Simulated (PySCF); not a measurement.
```yaml
atoms:
  - { symbol: C, position_ang: [-0.2948, 0.1584, 0.3938] }
  - { symbol: O, position_ang: [-0.9477, -0.2961, -0.7623] }
  - { symbol: Si, position_ang: [-0.4579, -1.7100, -1.5395] }
  - { symbol: O, position_ang: [-0.4935, 1.5269, 0.4694] }
  - { symbol: Si, position_ang: [-1.6199, 2.3245, -0.4986] }
  - { symbol: N, position_ang: [1.0880, -0.1839, 0.3673] }
  - { symbol: Si, position_ang: [1.9966, -0.6969, 1.7725] }
  - { symbol: H, position_ang: [-0.7545, -0.3276, 1.2786] }
  - { symbol: H, position_ang: [-1.5605, -1.9894, -2.5001] }
  - { symbol: H, position_ang: [0.8169, -1.5401, -2.2942] }
  - { symbol: H, position_ang: [-0.3281, -2.8333, -0.5659] }
  - { symbol: H, position_ang: [-2.9915, 1.7597, -0.3445] }
  - { symbol: H, position_ang: [-1.2306, 2.3474, -1.9382] }
  - { symbol: H, position_ang: [-1.5949, 3.7185, 0.0268] }
  - { symbol: H, position_ang: [1.5870, 0.3612, -0.3339] }
  - { symbol: H, position_ang: [2.3603, 0.4017, 2.7217] }
  - { symbol: H, position_ang: [3.2547, -1.3251, 1.2761] }
  - { symbol: H, position_ang: [1.1516, -1.6904, 2.4965] }
```

Geometry: PBE0-D3(BJ)/def2-SVP.

Level of theory: PySCF, PBE0/pcSseg-1, SCF density, gas phase, non-relativistic.

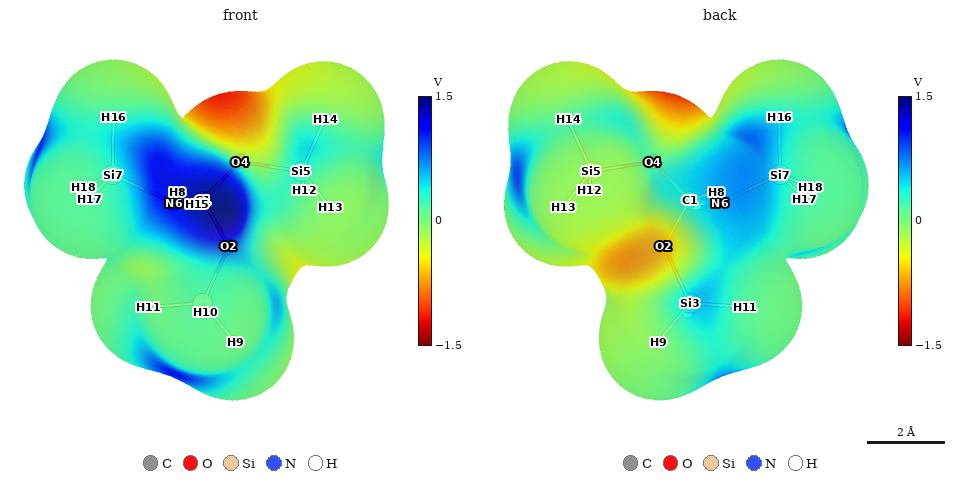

CH₁₁NO₂Si₃. The electrostatic potential painted on the density surface at 0.001 e/bohr³, seen from the front and from behind; the colour scale runs from red (negative) to blue (positive).

Q: Which sites attract a positive test charge, and which a negative one?

A: A positive charge is drawn to the negative regions and a negative charge to the positive ones. The most negative region (about −1.1 V, or −25 kcal/mol for a unit charge) lies over O4, the most positive (about +1.4 V, or +32 kcal/mol for a unit charge) over H15. O4 is a likely acceptor of a hydrogen bond.

Q: How polar is the molecule by this calculation?

A: Its dipole moment is 1.21 D.

The PBE0/pcSseg-1 NMR shielding run behind this (18 atoms in its input) needed 37 s (wall time) on one thread of AMD EPYC 7R43, with a peak memory of 1 GiB. The host was shared with other jobs, which can slow a run.
